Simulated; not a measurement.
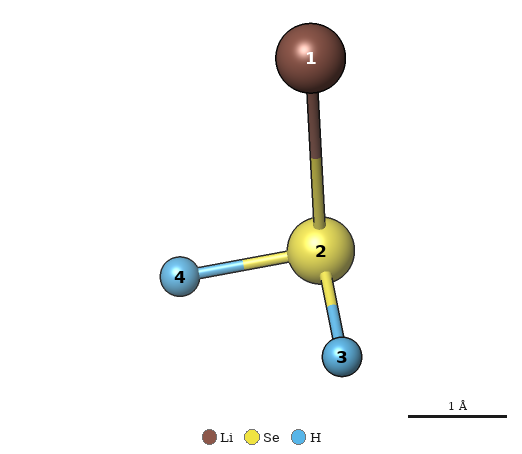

Source: calculation with the program.

The view is orthographic, and the bar gives the scale. State: charge +1, singlet. Geometry: a pair of rigid molecules at a changed separation.

Write Cartesian coordinates in Å in the frame of the picture: x to the right, y up, z towards the viewer, origin at the mean of the atomic positions.

```xyz
4
H2LiSe
Li   0.23   1.82   1.10
Se   0.33  -0.15  -0.67
H    0.55  -1.24   0.29
H   -1.11  -0.42  -0.72
```

The PBE-D4/def2-TZVPPD run behind this (4 atoms in its input) needed 0.85 s on 2 threads of Arm Neoverse V2. The host was shared, so the time is rough. The program was a development build.
